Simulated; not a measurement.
Run report: CH$_{8}$Sn, geometry relaxation (part 1 of 2)

- system: CH$_{8}$Sn
- method: RKS B3LYP-D4/def2-SVP

The input holds or restrains some coordinates. It belongs to a series of runs on one base structure; here: pulled along the bonds that form and break, towards end B.

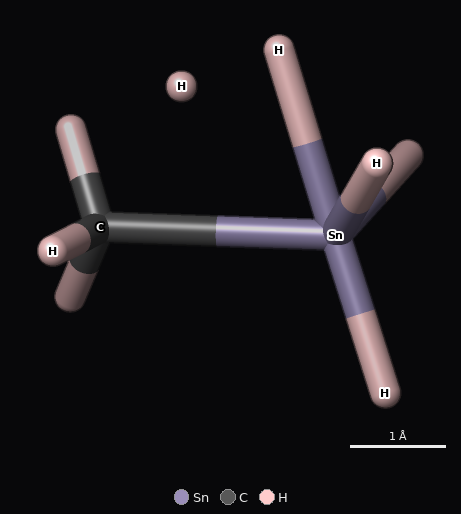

The input geometry (stick view, seen on its broad side). Sticks mark near contacts.

Key numbers

```json
{"quantity": "outcome", "value": "converged under the restraints of the input"}
{"quantity": "total energy", "value": "−6999.3494 eV"}
{"quantity": "mean-field energy", "value": "−6999.1329 eV"}
{"quantity": "largest force (length of the vector) at the end, held atoms and coordinates included", "value": "0.516 eV/Å"}
{"quantity": "hardware", "value": "2 threads of AMD EPYC (Zen 5), 32 GiB of memory available, shared host"}
{"quantity": "wall time", "value": "17 s (CPU time 31 s)"}
{"quantity": "peak memory", "value": "0.18 GiB"}
```

The input
```yaml
crystal:
  periodic: [false, false, false]
  atoms:
    - { symbol: Sn, position_ang: [0.0, 0.0, 0.0] }
    - { symbol: C, position_ang: [0.0, 0.0, 2.5] }
    - { symbol: H, position_ang: [-0.9996, -0.3092, 2.8705] }
    - { symbol: H, position_ang: [0.7676, -0.7111, 2.8705] }
    - { symbol: H, position_ang: [0.232, 1.0203, 2.8705] }
    - { symbol: H, position_ang: [1.6408, 0.0, -0.5794] }
    - { symbol: H, position_ang: [-0.8195, 1.4198, -0.5794] }
    - { symbol: H, position_ang: [-0.8195, -1.4198, -0.5794] }
    - { symbol: H, position_ang: [1.0699, 1.6134, 0.6433] }
    - { symbol: H, position_ang: [0.8382, 1.2641, 1.6686] }
basis:
  gaussian: { orbitals: def2-SVP }
hamiltonian:
  xc: b3lyp
  dispersion: d4
relax:
  f_tol: 0.15
  max_steps: 25
  restrain:
    - { distance: [0, 8], at: 1.74, k: 30.0 }
    - { distance: [9, 1], at: 1.11, k: 30.0 }
    - { distance: [0, 1], at: 3.35, k: 30.0 }
    - { distance: [9, 8], at: 1.86, k: 30.0 }
output:
  orbitals: {}
```

Command:
```bash
dft run input.yaml --threads 2 --pin off --max-ram 3072MiB --backend cpu --events-out ev --progress --plain --runs-dir out
```

Log
```
The last accepted step is kept in [file] (removed where the run ends without a failure and the disk answers)
Engine: dft, x86_64-unknown-linux-gnu
Functional definition: B3LYP
  parameter a0 = 0.2
  parameter ax = 0.72
  parameter ac = 0.81
  exchange = (1 - a0 - ax)*slater_x + ax*b88_x + a0*exact_x
  correlation = (1 - ac)*vwn_rpa_c + ac*lyp_c
974 factors; integrals over basis functions are off by at most 3.4e-4 eV
mean field evaluation 1: about -6990.1815 eV, gradient 4.6e1 eV
mean field evaluation 2: about -6980.6392 eV, gradient 6.6e1 eV
mean field evaluation 4: about -6995.6741 eV, gradient 2.1e0 eV
mean field evaluation 8: about -6995.7071 eV, gradient 5.0e-2 eV
mean field evaluation 16: about -6995.7071 eV, gradient 4.0e-5 eV
mean field -6995.70707472 eV, -257.0874931354 hartree, gradient 4.0e-5 eV, S^2 0.000000; 0 other end points of the search recorded, 0 dependent functions left out
the calculation of the forces begins
reference -6995.70733627 eV, -257.0875027472 hartree; 18, 18 occupied and 62, 62 virtual orbitals, 974 factors
relax step   1: F+E_penalty+E_count = -6995.98075918 eV  Δ(F+E_penalty+E_count) = +0.000e0 eV  max|allowed force component| = 4.251e0 eV/Å  E_restraint = 26.43727696 eV  max|allowed force component, restraints' pulls added| = 2.558e1 eV/Å  Δτ_max = 0.0000 Å  (25 SCF iters, accepted)
  distance Sn 0 - H 8 = 2.0400 Å
  distance H 9 - C 1 = 1.7297 Å
  distance Sn 0 - C 1 = 2.5000 Å
  distance H 9 - H 8 = 1.1077 Å
these checks for a lower state are left out or cut short: starts, cluster_reference, orbital_swaps, neighbouring_geometries, increment
974 factors; integrals over basis functions are off by at most 5.1e-4 eV
mean field -6993.99789261 eV, -257.0246818514 hartree, gradient 9.1e-6 eV, S^2 0.000000; 0 other end points of the search recorded, 0 dependent functions left out
[... from here on the field's lines of each further geometry are left out, up to the last ...]
relax step   2: F+E_penalty+E_count = -6994.26589671 eV  Δ(F+E_penalty+E_count) = +1.715e0 eV  max|allowed force component| = 3.740e0 eV/Å  E_restraint = 12.62768444 eV  max|allowed force component, restraints' pulls added| = 1.590e1 eV/Å  Δτ_max = 0.1949 Å  (32 SCF iters, accepted)
relax step   3: F+E_penalty+E_count = -6993.70813829 eV  Δ(F+E_penalty+E_count) = +5.578e-1 eV  max|allowed force component| = 3.540e0 eV/Å  E_restraint = 4.43156607 eV  max|allowed force component, restraints' pulls added| = 9.739e0 eV/Å  Δτ_max = 0.1949 Å  (33 SCF iters, accepted)
relax step   4: F+E_penalty+E_count = -6994.69127350 eV  Δ(F+E_penalty+E_count) = -9.831e-1 eV  max|allowed force component| = 3.791e0 eV/Å  E_restraint = 0.85452425 eV  max|allowed force component, restraints' pulls added| = 4.577e0 eV/Å  Δτ_max = 0.1947 Å  (29 SCF iters, accepted)
relax step   5: F+E_penalty+E_count = -6996.43674862 eV  Δ(F+E_penalty+E_count) = -1.745e0 eV  max|allowed force component| = 2.577e0 eV/Å  E_restraint = 0.04121723 eV  max|allowed force component, restraints' pulls added| = 2.577e0 eV/Å  Δτ_max = 0.1999 Å  (27 SCF iters, accepted)
relax step   6: F+E_penalty+E_count = -6997.71115452 eV  Δ(F+E_penalty+E_count) = -1.274e0 eV  max|allowed force component| = 1.158e0 eV/Å  E_restraint = 0.00379933 eV  max|allowed force component, restraints' pulls added| = 1.158e0 eV/Å  Δτ_max = 0.1937 Å  (25 SCF iters, accepted)
relax step   7: F+E_penalty+E_count = -6998.40997387 eV  Δ(F+E_penalty+E_count) = -6.988e-1 eV  max|allowed force component| = 7.063e-1 eV/Å  E_restraint = 0.01184282 eV  max|allowed force component, restraints' pulls added| = 7.063e-1 eV/Å  Δτ_max = 0.1949 Å  (25 SCF iters, accepted)
relax step   8: F+E_penalty+E_count = -6998.83813166 eV  Δ(F+E_penalty+E_count) = -4.282e-1 eV  max|allowed force component| = 8.854e-1 eV/Å  E_restraint = 0.02329027 eV  max|allowed force component, restraints' pulls added| = 4.226e-1 eV/Å  Δτ_max = 0.1937 Å  (22 SCF iters, accepted)
relax step   9: F+E_penalty+E_count = -6999.05484821 eV  Δ(F+E_penalty+E_count) = -2.167e-1 eV  max|allowed force component| = 9.501e-1 eV/Å  E_restraint = 0.02943905 eV  max|allowed force component, restraints' pulls added| = 2.900e-1 eV/Å  Δτ_max = 0.1960 Å  (21 SCF iters, accepted)
relax step  10: F+E_penalty+E_count = -6999.17631518 eV  Δ(F+E_penalty+E_count) = -1.215e-1 eV  max|allowed force component| = 7.635e-1 eV/Å  E_restraint = 0.02459516 eV  max|allowed force component, restraints' pulls added| = 2.839e-1 eV/Å  Δτ_max = 0.1998 Å  (24 SCF iters, accepted)
relax step  11: F+E_penalty+E_count = -6999.21778828 eV  Δ(F+E_penalty+E_count) = -4.147e-2 eV  max|allowed force component| = 7.632e-1 eV/Å  E_restraint = 0.02207347 eV  max|allowed force component, restraints' pulls added| = 9.920e-1 eV/Å  Δτ_max = 0.1957 Å  (24 SCF iters, accepted)
relax step  12: F+E_penalty+E_count = -6999.27241746 eV  Δ(F+E_penalty+E_count) = -5.463e-2 eV  max|allowed force component| = 6.231e-1 eV/Å  E_restraint = 0.00926882 eV  max|allowed force component, restraints' pulls added| = 1.597e-1 eV/Å  Δτ_max = 0.2000 Å  (24 SCF iters, accepted)
relax step  13: F+E_penalty+E_count = -6999.29107444 eV  Δ(F+E_penalty+E_count) = -1.866e-2 eV  max|allowed force component| = 4.672e-1 eV/Å  E_restraint = 0.00902049 eV  max|allowed force component, restraints' pulls added| = 3.570e-2 eV/Å  Δτ_max = 0.1836 Å  (25 SCF iters, accepted)
relax step  14: F+E_penalty+E_count = -6999.30508612 eV  Δ(F+E_penalty+E_count) = -1.401e-2 eV  max|allowed force component| = 4.838e-1 eV/Å  E_restraint = 0.01040653 eV  max|allowed force component, restraints' pulls added| = 2.577e-1 eV/Å  Δτ_max = 0.1954 Å  (24 SCF iters, accepted)
relax step  15: F+E_penalty+E_count = -6999.29922483 eV  Δ(F+E_penalty+E_count) = +5.861e-3 eV  max|allowed force component| = 5.770e-1 eV/Å  E_restraint = 0.01128851 eV  max|allowed force component, restraints' pulls added| = 1.092e0 eV/Å  Δτ_max = 0.1963 Å  (24 SCF iters, rejected (line search))
relax step  16: F+E_penalty+E_count = -6999.31813551 eV  Δ(F+E_penalty+E_count) = -1.305e-2 eV  max|allowed force component| = 4.776e-1 eV/Å  E_restraint = 0.00783288 eV  max|allowed force component, restraints' pulls added| = 1.172e-1 eV/Å  Δτ_max = 0.0982 Å  (21 SCF iters, accepted)
relax step  17: F+E_penalty+E_count = -6999.32702210 eV  Δ(F+E_penalty+E_count) = -8.887e-3 eV  max|allowed force component| = 4.733e-1 eV/Å  E_restraint = 0.00634360 eV  max|allowed force component, restraints' pulls added| = 6.267e-2 eV/Å  Δτ_max = 0.0974 Å  (21 SCF iters, accepted)
relax step  18: F+E_penalty+E_count = -6999.32867163 eV  Δ(F+E_penalty+E_count) = -1.650e-3 eV  max|allowed force component| = 4.984e-1 eV/Å  E_restraint = 0.00581872 eV  max|allowed force component, restraints' pulls added| = 1.816e-1 eV/Å  Δτ_max = 0.1463 Å  (24 SCF iters, accepted)
relax step  19: F+E_penalty+E_count = -6999.33122804 eV  Δ(F+E_penalty+E_count) = -2.556e-3 eV  max|allowed force component| = 6.041e-1 eV/Å  E_restraint = 0.00543326 eV  max|allowed force component, restraints' pulls added| = 4.046e-1 eV/Å  Δτ_max = 0.1937 Å  (24 SCF iters, accepted)
the calculation of the forces begins
reference -6999.13289524 eV, -257.2133897175 hartree; 18, 18 occupied and 62, 62 virtual orbitals, 974 factors
relax step  20: F+E_penalty+E_count = -6999.34911885 eV  Δ(F+E_penalty+E_count) = -1.789e-2 eV  max|allowed force component| = 4.754e-1 eV/Å  E_restraint = 0.00555284 eV  max|allowed force component, restraints' pulls added| = 2.233e-2 eV/Å  Δτ_max = 0.0604 Å  (22 SCF iters, accepted)
```

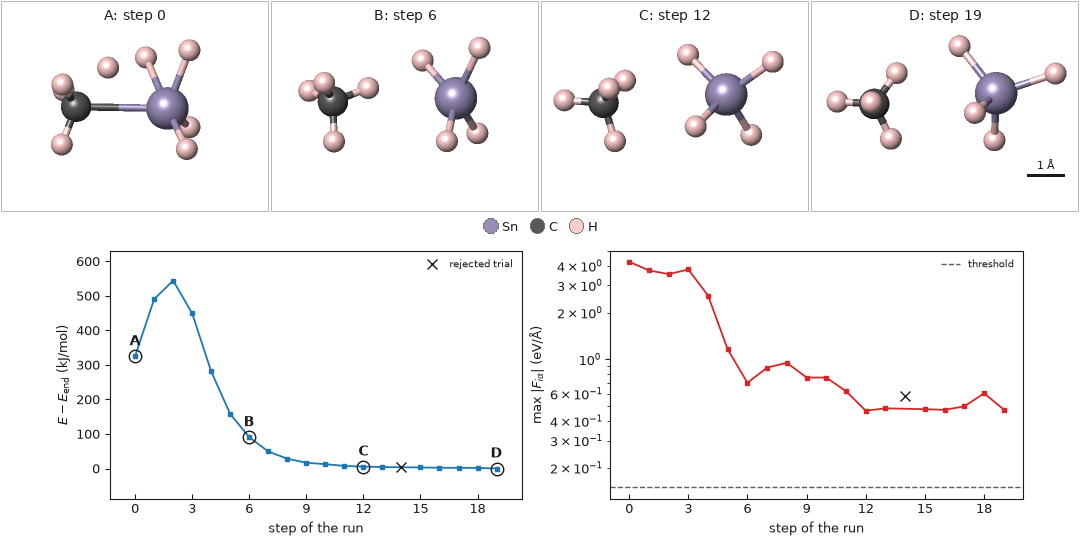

Frames of the restrained relaxation (ball-and-stick view, seen at a tilt) above the curves, on which the letters mark them (the first geometry is step 0 here and step 1 in the log).

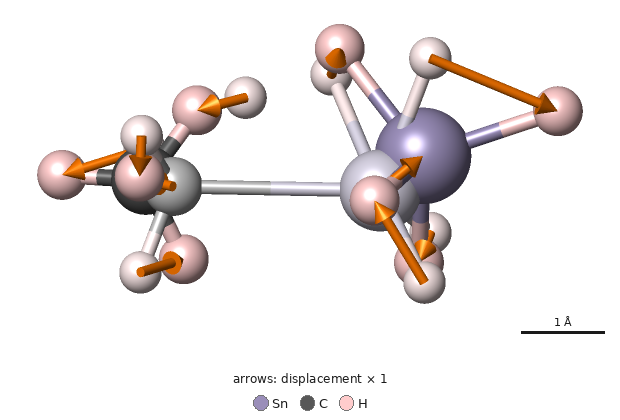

Start (faint) and end (solid) with the displacements as orange arrows, at true length (ball-and-stick view, seen at a tilt). The two geometries are laid on each other by the best rigid fit. H6 moves most after the best rigid fit: 1.70 Å. By element the largest moves are H 1.70 Å, Sn 0.68 Å, C 0.47 Å. Among the contacts that change: Sn1–C2 2.500 → 3.361 Å, C2–H10 1.730 → 1.104 Å, Sn1–H9 2.040 → 1.732 Å, Sn1–H8 1.739 → 1.715 Å. New bonds form: C2–H10 (1.73 → 1.10 Å). Bonds break: Sn1–C2 (2.50 → 3.36 Å). Among the angles that change: H8–Sn1–H9 176.5° → 109.2°, H6–Sn1–H9 67.1° → 110.4°, H7–Sn1–H9 72.9° → 108.9°. Over 19 geometry steps the energy falls by 325.0 kJ/mol. The largest force component goes from 4.3 to 0.48 eV/Å. The line search rejected the trial step at point 14 (counted from 0) and went back. (Atoms are counted from 1 in the order of the input.)

```
  distance Sn 0 - H 8 = 1.7316 Å
  distance H 9 - C 1 = 1.1041 Å
  distance Sn 0 - C 1 = 3.3608 Å
  distance H 9 - H 8 = 1.8722 Å
974 factors; integrals over basis functions are off by at most 6.0e-4 eV
mean field -6999.13263323 eV, -257.2133800887 hartree, gradient 6.0e-5 eV, S^2 0.000000; 1 other end points of the search recorded, 0 dependent functions left out
the calculation of the forces begins
reference -6999.13289524 eV, -257.2133897175 hartree; 18, 18 occupied and 62, 62 virtual orbitals, 974 factors
Total energy: -6999.34938086 eV, -257.2213454172 hartree
Atom 0 at     0.451589     0.222421    -0.492292 Å, force     0.211567     0.117848    -0.169312 eV/Å
Atom 1 at    -0.068579     0.352068     2.825474 Å, force     0.068825     0.128951     0.246280 eV/Å
Atom 2 at    -1.042727     0.366316     2.316500 Å, force    -0.004678     0.004628    -0.014642 eV/Å
Atom 3 at     0.281221    -0.685630     2.918828 Å, force     0.003358    -0.004762    -0.004331 eV/Å
Atom 4 at    -0.186196     0.787790     3.828449 Å, force     0.004043    -0.003847     0.000511 eV/Å
Atom 5 at     1.104968     0.203414    -2.084336 Å, force    -0.007840     0.006893     0.004184 eV/Å
Atom 6 at    -1.106470     0.941446    -0.526627 Å, force     0.000468    -0.003745     0.002225 eV/Å
Atom 7 at     0.340286    -1.387704     0.087062 Å, force     0.001143     0.000528     0.002840 eV/Å
Atom 8 at     1.468764     1.140648     0.566327 Å, force     0.001034    -0.097141    -0.475430 eV/Å
Atom 9 at     0.667045     0.936732     2.245814 Å, force    -0.277919    -0.149353     0.407675 eV/Å
Dipole moment:    -0.008902    -0.002480     0.044055 e Å
```

Trajectory as extended XYZ (Å, eV, eV/Å), 20 frames, from step=1 to step=20
```
10
Properties=species:S:1:pos:R:3:forces:R:3 step=1 energy=-6995.98076
Sn    0.0000    0.0000    0.0000   -0.3933  -0.7235   0.9934
C     0.0000    0.0000    2.5000   -0.5536  -1.2142  -1.0178
H    -0.9996   -0.3092    2.8705    0.2327   0.1648  -0.0517
H     0.7676   -0.7111    2.8705   -0.1828   0.2378  -0.1825
H     0.2320    1.0203    2.8705   -0.2857  -0.1992   0.3174
H     1.6408    0.0000   -0.5794   -0.2512  -0.3371   0.0002
H    -0.8195    1.4198   -0.5794   -0.0701  -0.2831   0.1302
H    -0.8195   -1.4198   -0.5794   -0.1279  -0.1730   0.0296
H     1.0699    1.6134    0.6433    0.3093   0.4696   4.0318
H     0.8382    1.2641    1.6686    1.3225   2.0580  -4.2508
10
Properties=species:S:1:pos:R:3:forces:R:3 step=2 energy=-6994.26590
Sn    0.0315    0.0463   -0.1430   -0.2193  -0.4307   1.7275
C     0.0358    0.0522    2.5944   -1.1663  -3.2625  -2.2437
H    -0.9937   -0.3041    2.8706    0.5627   0.7324  -0.1808
H     0.7734   -0.7103    2.8741    0.2185   0.3932   0.1896
H     0.2358    1.0416    2.8874    0.0943   1.8844   1.9703
H     1.6434   -0.0031   -0.5822    0.5568  -0.6006  -0.4725
H    -0.8223    1.4212   -0.5807   -0.6186   0.2370  -0.2826
H    -0.8204   -1.4209   -0.5799   -0.1372  -0.1717   0.1111
H     1.0625    1.6023    0.5346    0.4255   0.8153   2.9208
H     0.7639    1.1523    1.8099    0.2836   0.4032  -3.7398
10
Properties=species:S:1:pos:R:3:forces:R:3 step=3 energy=-6993.70814
Sn    0.0713    0.1053   -0.2712    0.1676   0.3017   0.9717
C     0.0660    0.0804    2.6806   -0.3628  -1.8084  -2.2848
H    -0.9844   -0.2893    2.8672    0.7156   1.0652  -0.7045
H     0.7835   -0.7057    2.8829    0.6114   0.3030   0.5583
H     0.2390    1.0779    2.9332    0.0773   2.3052   3.5403
H     1.6630   -0.0164   -0.5961    1.2287  -0.9747  -1.1972
H    -0.8394    1.4315   -0.5907   -1.1873   0.5521  -0.9326
H    -0.8213   -1.4211   -0.5759    0.1130   0.2331   0.7008
H     1.0542    1.5948    0.4307    0.0536   0.4437   1.4689
H     0.6780    1.0200    1.9244   -1.4171  -2.4209  -2.1210
10
Properties=species:S:1:pos:R:3:forces:R:3 step=4 energy=-6994.69127
Sn    0.1177    0.1798   -0.3950   -0.2529  -0.2676   0.5649
C     0.0921    0.1032    2.7508   -0.0492   0.2480  -1.5435
H    -0.9655   -0.2628    2.8419    0.7135   0.8989  -0.7804
H     0.8018   -0.7013    2.9017    0.5882   0.2639   0.8073
H     0.2428    1.1302    3.0312   -0.1084   0.8251   3.7913
H     1.6992   -0.0461   -0.6370    1.5040  -0.9887  -1.6077
H    -0.8762    1.4475   -0.6244   -1.3350   0.7469  -1.3522
H    -0.8135   -1.4074   -0.5475    0.4907   0.8332   0.8458
H     1.0298    1.5710    0.3749   -0.1463   0.1283   1.2056
H     0.5817    0.8635    1.9887   -1.4047  -2.6881  -1.9311
10
Properties=species:S:1:pos:R:3:forces:R:3 step=5 energy=-6996.43675
Sn    0.1544    0.2396   -0.4918   -0.1369  -0.2067   0.4581
C     0.1027    0.1346    2.8178    0.6764   0.5607  -0.9141
H    -0.9306   -0.2236    2.8015   -0.0829   0.3216  -0.2844
H     0.8183   -0.6866    2.9640    0.0905   0.4112   0.7803
H     0.2391    1.1326    3.2311   -0.1126  -0.1756   2.5768
H     1.7545   -0.1062   -0.7606    0.7589  -0.6650  -1.5347
H    -0.9427    1.4680   -0.7321   -0.8164   0.3315  -1.3599
H    -0.7741   -1.3419   -0.4855    0.5588   0.9328   0.7013
H     0.9946    1.5422    0.3728   -0.1938  -0.0953   1.0553
H     0.4938    0.7188    1.9680   -0.7419  -1.4152  -1.4786
```
